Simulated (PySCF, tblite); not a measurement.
# C₁₀H₁₀Fe: changes of charge

Wanted: changes of charge for C₁₀H₁₀Fe.

Programs: tblite 0.8.0 and PySCF 2.14.0, with routines of our own; each step states its level. All values are computed. Atoms count from 0.

### 1 The system as given

21 atoms, charge 0, multiplicity 1; geometry from: start built from the parent or by distance geometry.

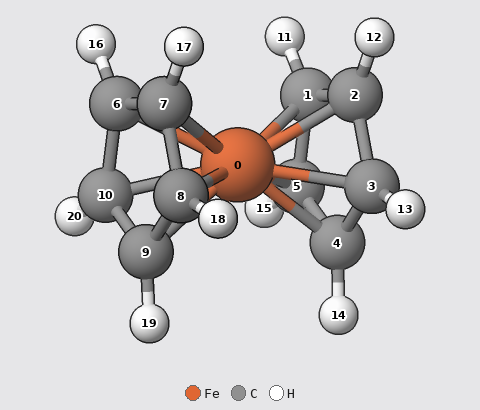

The starting geometry (iron orange, carbon grey, hydrogen white); sticks join atoms by distance alone.

### 2 Geometry optimisation with GFN2-xTB

What the job is given:

```
{"job": {"kind": "relax", "xc": "GFN2-xTB", "basis": "xTB"}, "charge": 0, "multiplicity": 1}
Fe     0.016600    -0.004400    -0.004900
C      1.200700     0.008400     1.615100
C      0.393500     1.147600     1.639000
C     -0.983400     0.732600     1.613700
C     -0.987700    -0.711600     1.646600
C      0.359400    -1.153400     1.628600
C      1.213200     0.006900    -1.648400
C      0.386400     1.163600    -1.631700
C     -0.971900     0.707600    -1.637300
C     -0.990600    -0.713900    -1.630500
C      0.367500    -1.156000    -1.643200
H      2.291700    -0.009700     1.619400
H      0.704000     2.192100     1.631800
H     -1.852700     1.358100     1.603000
H     -1.874300    -1.328600     1.614200
H      0.698000    -2.186000     1.639200
H      2.302800     0.007000    -1.614800
H      0.708200     2.178600    -1.620200
H     -1.863700     1.360400    -1.606600
H     -1.852900    -1.348000    -1.605700
H      0.703100    -2.175000    -1.611000
```

On the command line:

```console
$ OMP_NUM_THREADS=1 python redox_run.py task.json out
```

One launch serves the whole session: the jobs run in the order shown.

What it wrote:

```text
step      E/eV     max force
  0    -804.74580    1.408
  1    -804.82236    0.624
  2    -804.84478    0.325
  3    -804.86658    0.255
  4    -804.87387    0.196
  5    -804.88452    0.214
  6    -804.89957    0.305
  7    -804.92481    0.368
  8    -804.95120    0.360
  9    -804.97057    0.277
 10    -804.98453    0.246
 11    -805.00006    0.285
 12    -805.01565    0.282
 13    -805.02702    0.216
 14    -805.03289    0.208
 15    -805.03582    0.131
 16    -805.03769    0.091
 17    -805.03854    0.052
 18    -805.03891    0.052
 19    -805.03923    0.046
 20    -805.03961    0.056
 21    -805.03989    0.047
 22    -805.04003    0.024
 23    -805.04008    0.018
 24    -805.04013    0.018
 25    -805.04017    0.016
 26    -805.04020    0.012
 27    -805.04022    0.012
 28    -805.04023    0.009
```

Step by step:

```
step  energy from step 0 (eV)  largest force (eV/Å)
   0                   0.0000                1.4083
   1                  -0.0766                0.6235
   2                  -0.0990                0.3253
   3                  -0.1208                0.2550
   4                  -0.1281                0.1958
   5                  -0.1387                0.2143
   6                  -0.1538                0.3050
   7                  -0.1790                0.3676
   8                  -0.2054                0.3600
   9                  -0.2248                0.2767
  10                  -0.2387                0.2461
  11                  -0.2543                0.2853
  12                  -0.2699                0.2817
  13                  -0.2812                0.2162
  14                  -0.2871                0.2079
  15                  -0.2900                0.1309
  16                  -0.2919                0.0909
  17                  -0.2927                0.0521
  18                  -0.2931                0.0523
  19                  -0.2934                0.0457
  20                  -0.2938                0.0556
  21                  -0.2941                0.0468
  22                  -0.2942                0.0237
  23                  -0.2943                0.0180
  24                  -0.2943                0.0179
  25                  -0.2944                0.0162
  26                  -0.2944                0.0122
  27                  -0.2944                0.0122
  28                  -0.2944                0.0093
```

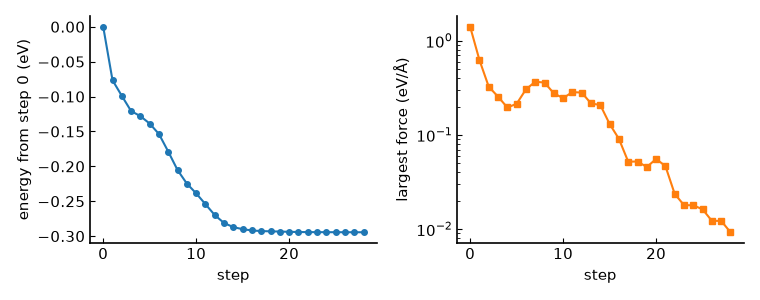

Energy and force, step by step.

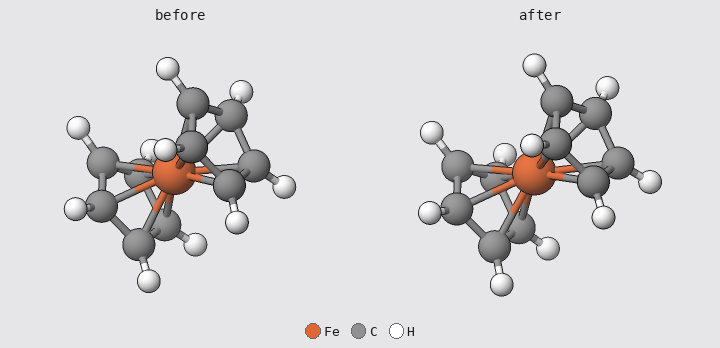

Before and after, at one scale.

Close pairs (by a distance rule), those that changed most:

```
   bond  before (Å)  after (Å)  change (Å)
 Fe0–C1       2.007      2.160      +0.153
 Fe0–C5       2.026      2.159      +0.132
Fe0–C10       2.033      2.159      +0.126
 Fe0–C6       2.033      2.158      +0.125
 Fe0–C8       2.037      2.159      +0.122
 Fe0–C7       2.037      2.158      +0.121
 Fe0–C9       2.040      2.159      +0.119
 Fe0–C3       2.040      2.158      +0.117
```

The next job starts from the end point, and lists it.

### 3 Harmonic vibrations with GFN2-xTB

What the job is given:

```
{"job": {"kind": "ir", "xc": "GFN2-xTB", "basis": "xTB"}, "charge": 0, "multiplicity": 1}
Fe     0.000091     0.003143    -0.000669
C      1.199797    -0.000315     1.795699
C      0.374794     1.147509     1.791872
C     -0.971723     0.717255     1.788665
C     -0.978941    -0.696316     1.790282
C      0.363240    -1.139785     1.794300
C      1.202044     0.000839    -1.793400
C      0.371606     1.144869    -1.793435
C     -0.973077     0.708956    -1.793530
C     -0.973949    -0.704500    -1.793028
C      0.370302    -1.142092    -1.792801
H      2.274565    -0.006060     1.861818
H      0.711901     2.168586     1.851320
H     -1.838019     1.353580     1.847381
H     -1.852091    -1.323496     1.848920
H      0.690758    -2.163600     1.856278
H      2.277153     0.000281    -1.852502
H      0.704432     2.167024    -1.853144
H     -1.842349     1.341363    -1.853561
H     -1.843943    -1.336277    -1.852358
H      0.701303    -2.164882    -1.851823
```

What it wrote:

```text
mode    cm-1     km/mol
  1      12.8      0.00
  2      91.7      0.00
  3      91.9      0.00
  4     135.4      0.00
  5     221.7      0.00
  6     221.8      0.00
  7     310.8      7.37
  8     370.7      9.96
  9     370.9      9.89
 10     520.0      0.00
 11     520.0      0.00
 12     527.7      0.00
 13     527.7      0.00
 14     760.4      6.26
 15     767.3      0.00
 16     771.3      0.00
 17     771.3      0.00
 18     774.5      0.00
 19     774.9      0.00
 20     781.9      0.00
 21     781.9      0.00
 22     789.7     11.71
 23     790.1     11.68
 24     817.6      0.01
 25     817.7      0.01
 26     827.9      0.00
 27     828.1      0.00
 28    1031.4      0.03
 29    1031.6      0.01
 30    1032.8     11.08
 31    1033.0     11.09
 32    1060.2      0.00
 33    1060.4      0.00
 34    1066.4      0.00
 35    1066.5      0.01
 36    1165.2      0.00
 37    1171.6     17.26
 38    1209.6      0.00
 39    1209.8      0.01
 40    1343.6      0.00
 41    1343.6      0.00
 42    1370.9      0.00
 43    1371.0      0.00
 44    1408.7     16.10
 45    1408.9     15.88
 46    1410.2      0.11
 47    1410.4      0.04
 48    3101.1      0.12
 49    3101.7      0.35
 50    3105.6      0.16
 51    3106.1      0.24
 52    3117.9    109.16
 53    3118.5     54.58
 54    3119.2    132.96
 55    3119.5     10.29
 56    3124.2      0.93
 57    3125.5     19.55
ZPE 420.624  H(298)-E 450.432  G(298)-E 332.645 kJ/mol  S 395.06 J/(mol K)
```

The strongest bands and the atoms that carry them (share of the mass-weighted mode):

```
cm⁻¹  km/mol                                   atoms
 790    11.7  H13 16 %, H18 16 %, H15 13 %, H20 12 %
1172    17.3                                        
1409    16.1                       C8 11 %, C10 10 %
1409    15.9                                        
3118   109.2            H12 33 %, H14 28 %, H11 18 %
3118    54.6  H19 31 %, H16 28 %, H18 14 %, H17 13 %
3119   133.0  H13 21 %, H15 19 %, H11 18 %, H20 15 %
3126    19.6            H13 13 %, H14 12 %, H17 11 %
```

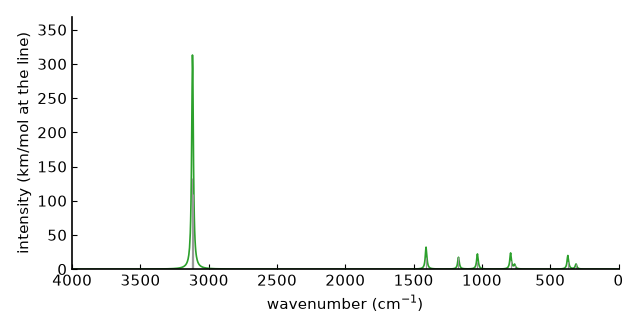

The infrared spectrum from these modes, unscaled. Lines are broadened to a width of 14 cm⁻¹ (Lorentzian).

### 4 Single point (C10H10Fe): B3LYP-D3(BJ)/ma-def2-SVP

Geometry: PBE0-D3(BJ)/def2-SVP.

What the job is given:

```
{"job": {"kind": "sp", "xc": "B3LYP", "basis": "ma-def2-SVP", "d3": "d3bj", "grid": 2}, "charge": 0, "multiplicity": 1}
Fe     0.000321     0.001711     0.000374
C      1.211434    -0.000304     1.638148
C      0.376095     1.155187     1.635854
C     -0.980919     0.717968     1.634323
C     -0.984428    -0.707779     1.635260
C      0.370408    -1.151654     1.637345
C      1.212814     0.001082    -1.637397
C      0.374985     1.154611    -1.636754
C     -0.980939     0.714428    -1.636074
C     -0.981281    -0.711200    -1.635850
C      0.374426    -1.152037    -1.636375
H      2.300191    -0.003008     1.619510
H      0.715138     2.189793     1.615236
H     -1.860150     1.359983     1.611914
H     -1.866789    -1.345515     1.613711
H      0.704361    -2.187940     1.618152
H      2.301558     0.000811    -1.617774
H      0.711723     2.189982    -1.616711
H     -1.861608     1.354517    -1.614996
H     -1.862252    -1.350867    -1.614579
H      0.710647    -2.187569    -1.616088
```

What it wrote (excerpt; [...] marks lines left out):

```text
coarse grid: 83976 points
cycle   1  E = -1637.1888819136  dE =  1.406e+01  |g| = 5.853e+00  |ddm| = 2.126e+01
cycle   2  E = -1589.7192089549  dE =  4.747e+01  |g| = 1.342e+01  |ddm| = 3.880e+02
cycle   3  E = -1637.3550771635  dE = -4.764e+01  |g| = 7.008e+00  |ddm| = 3.338e+02
cycle   4  E = -1646.0131329414  dE = -8.658e+00  |g| = 4.938e+00  |ddm| = 5.512e+01
cycle   5  E = -1645.8532682769  dE =  1.599e-01  |g| = 5.113e+00  |ddm| = 6.969e+00
cycle   6  E = -1645.5414172477  dE =  3.119e-01  |g| = 5.237e+00  |ddm| = 7.142e-01
cycle   7  E = -1645.5900662023  dE = -4.865e-02  |g| = 5.175e+00  |ddm| = 2.983e+00
cycle   8  E = -1646.4800332976  dE = -8.900e-01  |g| = 4.756e+00  |ddm| = 5.345e+00
cycle   9  E = -1648.3349276876  dE = -1.855e+00  |g| = 3.678e+00  |ddm| = 5.520e+00
cycle  10  E = -1638.5665829712  dE =  9.768e+00  |g| = 5.651e+00  |ddm| = 4.867e+01
[... 4 cycles left out ...]
cycle  15  E = -1648.1551948785  dE =  1.064e-01  |g| = 3.895e+00  |ddm| = 6.972e-01
cycle  16  E = -1648.2152244620  dE = -6.003e-02  |g| = 3.838e+00  |ddm| = 5.940e-01
cycle  17  E = -1648.2204485333  dE = -5.224e-03  |g| = 3.835e+00  |ddm| = 6.672e-02
cycle  18  E = -1648.5533941545  dE = -3.329e-01  |g| = 3.573e+00  |ddm| = 8.472e-01
cycle  19  E = -1650.4154056963  dE = -1.862e+00  |g| = 4.164e-01  |ddm| = 5.279e+00
cycle  20  E = -1650.4471177269  dE = -3.171e-02  |g| = 1.375e-01  |ddm| = 2.560e+00
cycle  21  E = -1650.4474766098  dE = -3.589e-04  |g| = 1.376e-01  |ddm| = 8.973e-01
cycle  22  E = -1650.4516042876  dE = -4.128e-03  |g| = 3.587e-02  |ddm| = 5.341e-01
cycle  23  E = -1650.4519245613  dE = -3.203e-04  |g| = 3.552e-03  |ddm| = 1.396e-01
cycle  24  E = -1650.4519270371  dE = -2.476e-06  |g| = 1.317e-03  |ddm| = 1.488e-02
final grid: 179056 points
cycle  25  E = -1650.4519821309  dE =  3.476e-06  |g| = 5.023e-03  |ddm| = 4.421e-02
cycle  26  E = -1650.4518504623  dE =  1.317e-04  |g| = 3.041e-02  |ddm| = 8.525e-02
cycle  27  E = -1650.4519847943  dE = -1.343e-04  |g| = 2.500e-03  |ddm| = 7.444e-02
cycle  28  E = -1650.4519862270  dE = -1.433e-06  |g| = 8.059e-05  |ddm| = 9.084e-03
cycle  29  E = -1650.4519862286  dE = -1.645e-09  |g| = 1.903e-05  |ddm| = 2.988e-04
converged SCF energy = -1650.4519862286
```

Wall time 50 s (1 thread of Intel Xeon 6975P-C, shared host); peak memory 1.3 GiB.

### 5 Relaxing the molecule with GFN2-xTB

This step treats C10H10Fe+ (doublet).

What the job is given:

```
{"job": {"kind": "relax", "xc": "GFN2-xTB", "basis": "xTB"}, "charge": 1, "multiplicity": 2}
Fe     0.014200    -0.002200    -0.005700
C      1.192000     0.008200     1.739000
C      0.395200     1.145700     1.720700
C     -0.983000     0.739100     1.635200
C     -0.990300    -0.708800     1.670100
C      0.355800    -1.147800     1.713800
C      1.205100     0.007900    -1.772200
C      0.386100     1.161300    -1.714900
C     -0.972800     0.711000    -1.659800
C     -0.991700    -0.714400    -1.653300
C      0.366700    -1.151100    -1.727000
H      2.284400    -0.012400     1.774600
H      0.713900     2.188700     1.726000
H     -1.849100     1.369500     1.612300
H     -1.876400    -1.327100     1.626300
H      0.697900    -2.180600     1.738500
H      2.296000     0.007700    -1.769900
H      0.713900     2.175500    -1.716700
H     -1.862700     1.367000    -1.617600
H     -1.852200    -1.351500    -1.616700
H      0.708000    -2.169600    -1.707500
```

What it wrote:

```text
step      E/eV     max force
  0    -793.38025    1.558
  1    -793.45609    0.625
  2    -793.47748    0.281
  3    -793.49728    0.256
  4    -793.50433    0.200
  5    -793.51306    0.198
  6    -793.52625    0.268
  7    -793.55172    0.406
  8    -793.58188    0.440
  9    -793.60461    0.420
 10    -793.61976    0.376
 11    -793.63190    0.301
 12    -793.64237    0.271
 13    -793.65085    0.180
 14    -793.65522    0.104
 15    -793.65736    0.091
 16    -793.65914    0.103
 17    -793.66045    0.068
 18    -793.66109    0.055
 19    -793.66141    0.047
 20    -793.66167    0.041
 21    -793.66188    0.036
 22    -793.66199    0.021
 23    -793.66204    0.015
 24    -793.66207    0.018
 25    -793.66212    0.021
 26    -793.66216    0.019
 27    -793.66219    0.013
 28    -793.66222    0.012
 29    -793.66224    0.013
 30    -793.66227    0.011
 31    -793.66228    0.007
```

Along the way:

```
step  energy from step 0 (eV)  largest force (eV/Å)
   0                   0.0000                1.5585
   1                  -0.0758                0.6250
   2                  -0.0972                0.2807
   3                  -0.1170                0.2563
   4                  -0.1241                0.2001
   5                  -0.1328                0.1980
   6                  -0.1460                0.2685
   7                  -0.1715                0.4060
   8                  -0.2016                0.4402
   9                  -0.2244                0.4195
  10                  -0.2395                0.3755
  11                  -0.2516                0.3006
  12                  -0.2621                0.2706
  13                  -0.2706                0.1803
  14                  -0.2750                0.1038
  15                  -0.2771                0.0910
  16                  -0.2789                0.1026
  17                  -0.2802                0.0683
  18                  -0.2808                0.0553
  19                  -0.2812                0.0472
  20                  -0.2814                0.0408
  21                  -0.2816                0.0365
  22                  -0.2817                0.0208
  23                  -0.2818                0.0152
  24                  -0.2818                0.0178
  25                  -0.2819                0.0206
  26                  -0.2819                0.0185
  27                  -0.2819                0.0134
  28                  -0.2820                0.0124
  29                  -0.2820                0.0133
  30                  -0.2820                0.0108
  31                  -0.2820                0.0073
```

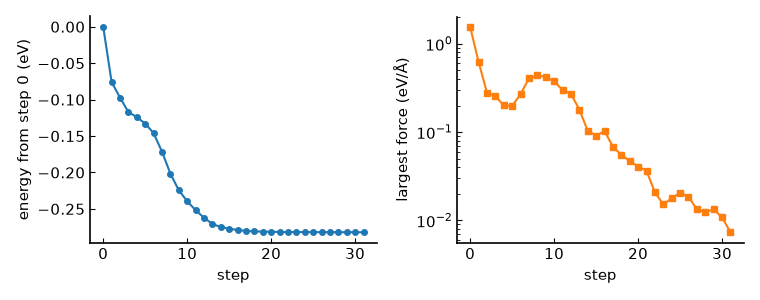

Energy and largest force along the relaxation.

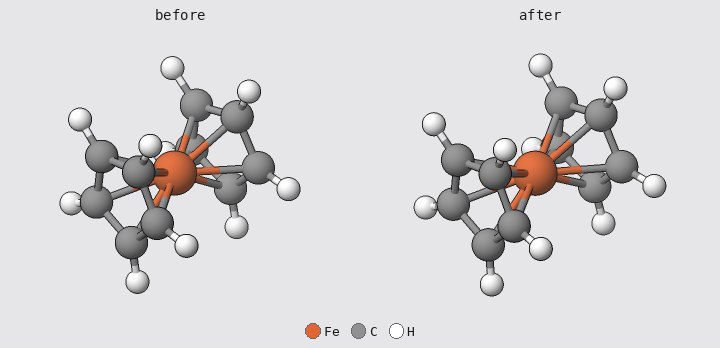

The geometry before (left) and after (right).

Distances of close pairs at the start and the end, largest changes first:

```
   bond  before (Å)  after (Å)  change (Å)
 Fe0–C8       2.054      2.183      +0.129
 Fe0–C9       2.058      2.184      +0.126
 Fe0–C3       2.058      2.183      +0.125
 Fe0–C5       2.094      2.202      +0.107
 Fe0–C1       2.105      2.212      +0.107
 Fe0–C4       2.078      2.184      +0.106
Fe0–C10       2.099      2.202      +0.102
 Fe0–C7       2.101      2.200      +0.099
```

The end geometry stands in the next job.

### 6 Vibrational analysis with GFN2-xTB

What the job is given:

```
{"job": {"kind": "ir", "xc": "GFN2-xTB", "basis": "xTB"}, "charge": 1, "multiplicity": 2}
Fe     0.020968     0.004708    -0.000737
C      1.199009    -0.000423     1.871523
C      0.376454     1.150351     1.844757
C     -0.972507     0.723436     1.805427
C     -0.982756    -0.692334     1.808956
C      0.359651    -1.139050     1.849642
C      1.202076     0.001695    -1.870111
C      0.372108     1.147176    -1.847211
C     -0.973965     0.711415    -1.810567
C     -0.975141    -0.704244    -1.810513
C      0.370146    -1.142275    -1.847395
H      2.270244    -0.008286     1.978530
H      0.713297     2.169060     1.931911
H     -1.838443     1.360747     1.859493
H     -1.857425    -1.317094     1.866353
H      0.682047    -2.162128     1.940500
H      2.273584     0.000954    -1.973065
H      0.702266     2.168081    -1.933315
H     -1.843782     1.342764    -1.868125
H     -1.845701    -1.334633    -1.868112
H      0.698696    -2.163808    -1.932852
```

What it wrote:

```text
mode    cm-1     km/mol
  1       3.8      0.01
  2      65.6      1.22
  3      66.3      1.20
  4     153.1      0.00
  5     214.5      0.08
  6     214.7      0.02
  7     299.9     11.53
  8     300.5     11.43
  9     334.9     13.27
 10     482.4      0.00
 11     483.7      0.00
 12     502.8      0.01
 13     505.5      0.01
 14     766.1      0.00
 15     766.1      0.02
 16     775.3     40.80
 17     780.5      0.38
 18     782.2      0.01
 19     782.4      0.00
 20     807.6      0.03
 21     807.7      0.08
 22     815.7      9.84
 23     815.9      9.65
 24     837.6      0.00
 25     837.9      0.01
 26     839.0      0.02
 27     839.2      0.02
 28    1024.0     18.17
 29    1024.1     17.88
 30    1024.3      1.09
 31    1024.3      1.15
 32    1048.7      0.01
 33    1049.4      0.01
 34    1057.3      0.01
 35    1057.5      0.02
 36    1158.3      0.00
 37    1165.9      0.20
 38    1191.7      0.03
 39    1192.0      0.01
 40    1303.6      0.00
 41    1304.8      0.00
 42    1348.7      0.00
 43    1350.4      0.00
 44    1389.4      0.52
 45    1389.4      0.52
 46    1392.4      0.00
 47    1392.4      0.00
 48    3116.6      0.03
 49    3116.9      0.02
 50    3118.4      0.04
 51    3118.9      0.05
 52    3130.9      0.03
 53    3131.4      0.02
 54    3133.2      0.00
 55    3133.4      0.01
 56    3134.4      0.11
 57    3137.1      2.36
ZPE 418.937  H(298)-E 449.526  G(298)-E 323.075 kJ/mol  S 424.12 J/(mol K)
```

Which atoms move in the most intense modes:

```
cm⁻¹  km/mol                                   atoms
 300    11.5                                Fe0 55 %
 300    11.4                                Fe0 55 %
 335    13.3                                Fe0 69 %
 775    40.8            H16 11 %, H20 10 %, H17 10 %
 816     9.8  H12 17 %, H17 15 %, H14 12 %, H19 12 %
 816     9.7  H13 17 %, H18 15 %, H11 15 %, H16 13 %
1024    18.2                      H20 20 %, H18 20 %
1024    17.9            H19 23 %, H16 16 %, H17 13 %
```

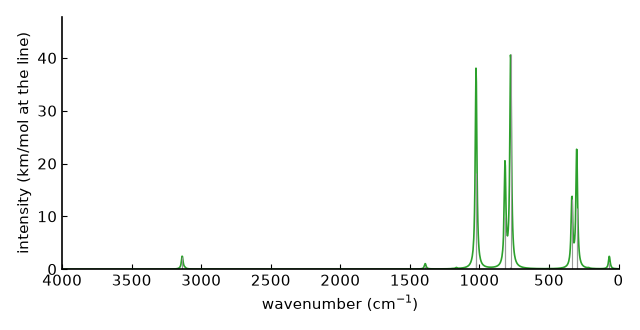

The infrared spectrum from these modes, unscaled. Lines are broadened to a width of 14 cm⁻¹ (Lorentzian).

### 7 Single point (C10H10Fe): B3LYP-D3(BJ)/ma-def2-SVP

Geometry: PBE0-D3(BJ)/def2-SVP, that of another charge or spin state.

What the job is given:

```
{"job": {"kind": "sp", "xc": "B3LYP", "basis": "ma-def2-SVP", "d3": "d3bj", "grid": 2}, "charge": 0, "multiplicity": 1}
Fe    -0.002085     0.003936    -0.000460
C      1.202683    -0.000421     1.761993
C      0.377742     1.153263     1.717496
C     -0.980490     0.724463     1.655781
C     -0.987033    -0.704961     1.658772
C      0.366789    -1.146090     1.722546
C      1.204666     0.002106    -1.761241
C      0.374618     1.152274    -1.719956
C     -0.981820     0.717790    -1.658545
C     -0.982312    -0.711674    -1.658558
C      0.373589    -1.147170    -1.720175
H      2.292828    -0.005696     1.774695
H      0.725042     2.186384     1.709415
H     -1.856501     1.371453     1.621180
H     -1.868898    -1.344053     1.625808
H      0.704226    -2.182512     1.717501
H      2.294825     0.001558    -1.772900
H      0.717398     2.186924    -1.713183
H     -1.860585     1.361140    -1.625961
H     -1.861540    -1.354379    -1.625515
H      0.715525    -2.182106    -1.712662
```

What it wrote (excerpt; [...] marks lines left out):

```text
coarse grid: 83976 points
cycle   1  E = -1636.8929521685  dE =  1.425e+01  |g| = 5.732e+00  |ddm| = 1.716e+01
cycle   2  E = -1586.0888379905  dE =  5.080e+01  |g| = 1.337e+01  |ddm| = 3.791e+02
cycle   3  E = -1636.9171653925  dE = -5.083e+01  |g| = 6.980e+00  |ddm| = 3.182e+02
cycle   4  E = -1645.6173593910  dE = -8.700e+00  |g| = 5.036e+00  |ddm| = 6.045e+01
cycle   5  E = -1645.5968530568  dE =  2.051e-02  |g| = 5.134e+00  |ddm| = 7.308e+00
cycle   6  E = -1645.7973619114  dE = -2.005e-01  |g| = 5.058e+00  |ddm| = 5.921e-01
cycle   7  E = -1646.0336136587  dE = -2.363e-01  |g| = 4.942e+00  |ddm| = 1.338e+00
cycle   8  E = -1646.8463377978  dE = -8.127e-01  |g| = 4.497e+00  |ddm| = 3.559e+00
cycle   9  E = -1648.7193793114  dE = -1.873e+00  |g| = 3.323e+00  |ddm| = 4.844e+00
cycle  10  E = -1639.4267111458  dE =  9.293e+00  |g| = 5.569e+00  |ddm| = 1.306e+01
[... 5 cycles left out ...]
cycle  16  E = -1646.9763047372  dE = -1.294e-01  |g| = 4.552e+00  |ddm| = 8.080e-01
cycle  17  E = -1646.9842613452  dE = -7.957e-03  |g| = 4.545e+00  |ddm| = 9.409e-01
cycle  18  E = -1647.2187097883  dE = -2.344e-01  |g| = 4.415e+00  |ddm| = 1.087e+00
cycle  19  E = -1650.3635689463  dE = -3.145e+00  |g| = 7.632e-01  |ddm| = 9.256e+00
cycle  20  E = -1650.4319425269  dE = -6.837e-02  |g| = 2.915e-01  |ddm| = 3.955e+00
cycle  21  E = -1650.4455010152  dE = -1.356e-02  |g| = 1.431e-01  |ddm| = 1.754e+00
cycle  22  E = -1650.4482976182  dE = -2.797e-03  |g| = 1.236e-01  |ddm| = 8.284e-01
cycle  23  E = -1650.4506330873  dE = -2.335e-03  |g| = 6.819e-03  |ddm| = 2.483e-01
cycle  24  E = -1650.4506429694  dE = -9.882e-06  |g| = 3.740e-03  |ddm| = 3.762e-02
cycle  25  E = -1650.4506462621  dE = -3.293e-06  |g| = 8.488e-04  |ddm| = 1.493e-02
final grid: 179056 points
cycle  26  E = -1650.4507682087  dE =  3.722e-07  |g| = 2.026e-03  |ddm| = 4.272e-02
cycle  27  E = -1650.4507525452  dE =  1.566e-05  |g| = 1.034e-02  |ddm| = 3.211e-02
cycle  28  E = -1650.4507681673  dE = -1.562e-05  |g| = 2.035e-03  |ddm| = 2.706e-02
cycle  29  E = -1650.4507689803  dE = -8.130e-07  |g| = 7.370e-05  |ddm| = 6.436e-03
cycle  30  E = -1650.4507689819  dE = -1.646e-09  |g| = 2.205e-05  |ddm| = 4.612e-04
converged SCF energy = -1650.4507689819
```

Run time: 47 s. Hardware: 1 thread of Intel Xeon 6975P-C, shared host; peak memory 1.3 GiB.

(Part 1 of 2 ends here.)
